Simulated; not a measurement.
# Run report: GaH3Se, geometry relaxation (part 2 of 2)

The same run, continued: GaH3Se; UKS revPBE/def2-mTZVP. It belongs to a series of runs on one base structure; here: end point B relaxed.

Geometry of the input (Å):
```
Ga -0.4603  -0.5785  -0.2312
Se 0.1689  1.2464  -0.2866
H  -0.4259  -1.2127  0.9484
H  -0.9252  2.0116  -1.0339
H  1.5220  0.8472  0.3207
```

## Trajectory as extended XYZ, continued
```
5
Properties=species:S:1:pos:R:3:forces:R:3 step=7 energy=-117765.22638
Ga   -0.7461   -0.6590   -0.2276   -0.5642  -0.5033  -0.0722
Se    0.1133    1.7882   -0.0866    0.3054   0.2378   0.5126
H     0.2081   -1.2741    1.0526    0.4150   0.5273  -0.2836
H    -0.6899    2.1165   -1.3392    0.2771  -0.3416  -0.0789
H     0.9940    0.3423    0.3182   -0.4331   0.0799  -0.0779
5
Properties=species:S:1:pos:R:3:forces:R:3 step=8 energy=-117765.56740
Ga   -0.8493   -0.6973   -0.2401   -0.4072  -0.4109   0.0470
Se    0.1033    1.8068   -0.0290    0.2895   0.0299   0.5338
H     0.3378   -1.1382    0.9973    0.3820   0.6241  -0.4223
H    -0.5981    2.0591   -1.3328    0.2470  -0.2618  -0.1646
H     0.8857    0.2836    0.3221   -0.5113   0.0187   0.0060
5
Properties=species:S:1:pos:R:3:forces:R:3 step=9 energy=-117765.87964
Ga   -0.9481   -0.7415   -0.2426   -0.1043  -0.1470   0.1782
Se    0.1047    1.8140    0.0252   -0.0001   0.0606   0.1870
H     0.4519   -0.9996    0.9212    0.2784   0.6399  -0.5312
H    -0.5156    2.0004   -1.3272    0.2467  -0.1473  -0.0536
H     0.7866    0.2407    0.3409   -0.4207  -0.4063   0.2196
5
Properties=species:S:1:pos:R:3:forces:R:3 step=10 energy=-117766.18688
Ga   -1.0114   -0.7568   -0.2386   -0.0366   0.1874   0.0786
Se    0.0988    1.8071    0.0495   -0.3610   0.3084  -0.1813
H     0.5480   -0.8582    0.8273    0.3416   0.6686  -0.3799
H    -0.4616    1.9644   -1.3287    0.1367   0.0406  -0.0204
H     0.7058    0.1574    0.4079   -0.0808  -1.2050   0.5030
5
Properties=species:S:1:pos:R:3:forces:R:3 step=11 energy=-117766.54156
Ga   -1.0743   -0.7027   -0.2451   -0.1320   0.5427  -0.1401
Se    0.0279    1.8237    0.0377   -0.4487   0.2030   0.1004
H     0.6722   -0.7654    0.7478    0.2956  -0.8015   0.4936
H    -0.4111    1.9483   -1.3514   -0.2378   0.3076  -0.6050
H     0.6649    0.0101    0.5285    0.5229  -0.2518   0.1511
5
Properties=species:S:1:pos:R:3:forces:R:3 step=12 energy=-117766.89099
Ga   -1.1116   -0.5811   -0.2854   -0.1351   0.6394  -0.1820
Se   -0.0745    1.8876    0.0133   -0.5620  -0.2320  -0.8287
H     0.7807   -0.8635    0.8173    0.2639  -1.2319   0.5589
H    -0.4518    2.0148   -1.4530    0.0103   0.1702   0.4518
H     0.7366   -0.1439    0.6253    0.4230   0.6543   0.0000
5
Properties=species:S:1:pos:R:3:forces:R:3 step=13 energy=-117767.17988
Ga   -1.1754   -0.4116   -0.3586   -0.2991  -0.1332  -0.2174
Se   -0.1832    1.8559   -0.0649    0.1328   0.3253   0.4481
H     0.8788   -0.9695    0.9043    0.1145   0.1240   0.1514
H    -0.4880    2.0618   -1.4800   -0.2581   0.2101  -0.6166
H     0.8474   -0.2227    0.7166    0.3099  -0.5262   0.2346
5
Properties=species:S:1:pos:R:3:forces:R:3 step=14 energy=-117767.30638
Ga   -1.2691   -0.3353   -0.4390   -0.2086  -0.1231  -0.1479
Se   -0.2308    1.8927   -0.1180    0.0794   0.2630   0.1092
H     0.9894   -1.0394    0.9856    0.1959  -1.7758   0.5148
H    -0.5509    2.1461   -1.5446   -0.1239   0.0985  -0.1947
H     0.9409   -0.3501    0.8334    0.0572   1.5374  -0.2815
5
Properties=species:S:1:pos:R:3:forces:R:3 step=15 energy=-117767.41044
Ga   -1.3427   -0.2630   -0.5028   -0.1101  -0.0304  -0.0772
Se   -0.2510    1.9515   -0.1679   -0.0002   0.0990   0.0024
H     1.1529   -1.1426    1.0344   -0.0114   0.0268   0.0863
H    -0.6073    2.1974   -1.5959   -0.0503   0.0658  -0.0621
H     0.9275   -0.4293    0.9496    0.1719  -0.1612   0.0506
5
Properties=species:S:1:pos:R:3:forces:R:3 step=16 energy=-117767.46978
Ga   -1.3908   -0.2152   -0.5796   -0.0356   0.0476  -0.0408
Se   -0.2805    2.0032   -0.2512   -0.0178  -0.0154  -0.0004
H     1.2029   -1.2546    1.1924   -0.0078   0.0287   0.0279
H    -0.7140    2.3234   -1.6448   -0.0287   0.0233  -0.0271
H     1.0619   -0.5428    1.0007    0.0899  -0.0842   0.0405
5
Properties=species:S:1:pos:R:3:forces:R:3 step=17 energy=-117767.49688
Ga   -1.4349   -0.1648   -0.6607   -0.0331  -0.0028  -0.0273
Se   -0.2952    2.0264   -0.3220   -0.0052   0.0300  -0.0307
H     1.1946   -1.3381    1.2961    0.0092   0.1047  -0.0132
H    -0.8151    2.4103   -1.6724   -0.0041   0.0029   0.0205
H     1.2301   -0.6199    1.0765    0.0332  -0.1348   0.0506
5
Properties=species:S:1:pos:R:3:forces:R:3 step=18 energy=-117767.51152
Ga   -1.5181   -0.1005   -0.7593    0.0023   0.0206  -0.0001
Se   -0.3295    2.0616   -0.3819   -0.0115  -0.0309   0.0059
H     1.2320   -1.4081    1.4118    0.0127   0.0408  -0.0076
H    -0.8902    2.4843   -1.7015   -0.0100   0.0255  -0.0236
H     1.3853   -0.7233    1.1484    0.0065  -0.0560   0.0254
5
Properties=species:S:1:pos:R:3:forces:R:3 step=19 energy=-117767.51502
Ga   -1.5741   -0.0904   -0.8081   -0.0245  -0.0061  -0.0306
Se   -0.3782    2.0601   -0.4280    0.0305   0.0557   0.0035
H     1.2168   -1.4189    1.4942    0.0022  -0.0126   0.0106
H    -0.9178    2.5802   -1.7234   -0.0159  -0.0401   0.0158
H     1.5328   -0.8171    1.1827    0.0076   0.0031   0.0007
5
Properties=species:S:1:pos:R:3:forces:R:3 step=20 energy=-117767.51782
Ga   -1.6187   -0.0318   -0.8755    0.0325   0.0456   0.0186
Se   -0.3549    2.0841   -0.4558   -0.0346  -0.0713  -0.0031
H     1.2776   -1.4636    1.5513    0.0045   0.0033   0.0001
H    -0.9774    2.5771   -1.7227   -0.0035   0.0316  -0.0216
H     1.5529   -0.8518    1.2202    0.0010  -0.0092   0.0060
5
Properties=species:S:1:pos:R:3:forces:R:3 step=21 energy=-117767.51917
Ga   -1.6292   -0.0213   -0.8904   -0.0027  -0.0015  -0.0016
Se   -0.3732    2.0910   -0.4804   -0.0014   0.0033  -0.0060
H     1.2903   -1.4819    1.5834    0.0027   0.0003   0.0008
H    -0.9978    2.6144   -1.7354    0.0002   0.0021   0.0031
H     1.5895   -0.8884    1.2402    0.0013  -0.0043   0.0036
5
Properties=species:S:1:pos:R:3:forces:R:3 step=22 energy=-117767.51972
Ga   -1.6591    0.0056   -0.9277   -0.0070  -0.0086  -0.0035
Se   -0.3872    2.1062   -0.5149   -0.0041   0.0200  -0.0200
H     1.3184   -1.5129    1.6342    0.0365   0.0616  -0.0385
H    -1.0349    2.6546   -1.7488    0.0094  -0.0096   0.0213
H     1.6423   -0.9396    1.2746   -0.0347  -0.0634   0.0407
5
Properties=species:S:1:pos:R:3:forces:R:3 step=23 energy=-117767.51982
Ga   -1.6919    0.0375   -0.9656   -0.0105  -0.0133  -0.0053
Se   -0.4014    2.1264   -0.5572   -0.0113   0.0381  -0.0379
H     1.3711   -1.5605    1.6867   -0.0439  -0.0809   0.0514
H    -1.0763    2.7000   -1.7666    0.0216  -0.0248   0.0430
H     1.6780   -0.9893    1.3202    0.0441   0.0809  -0.0511
5
Properties=species:S:1:pos:R:3:forces:R:3 step=24 energy=-117767.52007
Ga   -1.6917    0.0355   -0.9656   -0.0004  -0.0005  -0.0001
Se   -0.3976    2.1241   -0.5526   -0.0129   0.0115  -0.0242
H     1.3619   -1.5532    1.6830   -0.0019  -0.0035   0.0018
H    -1.0734    2.6930   -1.7623    0.0130  -0.0108   0.0239
H     1.6803   -0.9855    1.3149    0.0021   0.0033  -0.0014
5
Properties=species:S:1:pos:R:3:forces:R:3 step=25 energy=-117767.52009
Ga   -1.6938    0.0372   -0.9675    0.0001   0.0001   0.0001
Se   -0.3984    2.1252   -0.5556   -0.0051   0.0041  -0.0098
H     1.3627   -1.5556    1.6845    0.0017   0.0028  -0.0023
H    -1.0756    2.6952   -1.7627    0.0049  -0.0041   0.0094
H     1.6846   -0.9881    1.3188   -0.0016  -0.0029   0.0026
```

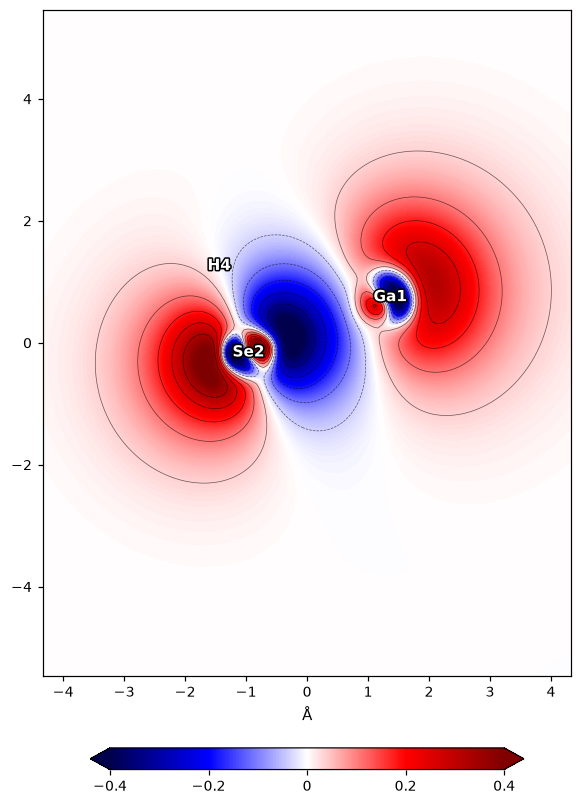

**Figure 1.** The HOMO (β) on the plane of atoms Ga1, Se2 and H4 (values in Å⁻³ᐟ²; the overall sign is arbitrary). It lies mainly on Se2 (50 %) and Ga1 (50 %). Its energy is −5.52 eV.

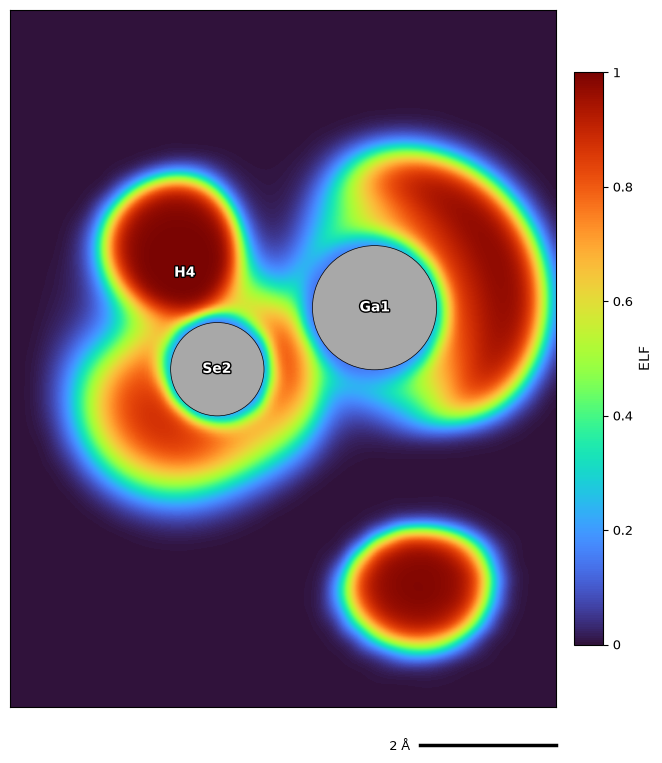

**Figure 2.** Electron localisation function on the plane of atoms Ga1, Se2 and H4. Grey discs, where drawn, cover atomic cores. The section cuts through Ga, Se and H sites. Ga–Se (2.49 Å): the ELF peaks at about 0.75 in the valence shell of Se, 1.1 Å from its nucleus, and is about 0.65 at the midpoint. Se–H (1.50 Å): the ELF climbs to about 1 towards the hydrogen, as it does in any bond to H.

## Key numbers

| quantity | value |
| --- | --- |
| outcome | converged |
| total energy | −117767.5201 eV |
| mean-field energy | −117767.5201 eV |
| largest force (length of the vector) at the end | 0.012 eV/Å |
| hardware | 2 threads of Arm Neoverse V2, 24 GiB of memory available, shared host |
| wall time | 43 s (CPU time 83 s) |
| peak memory | 0.18 GiB |
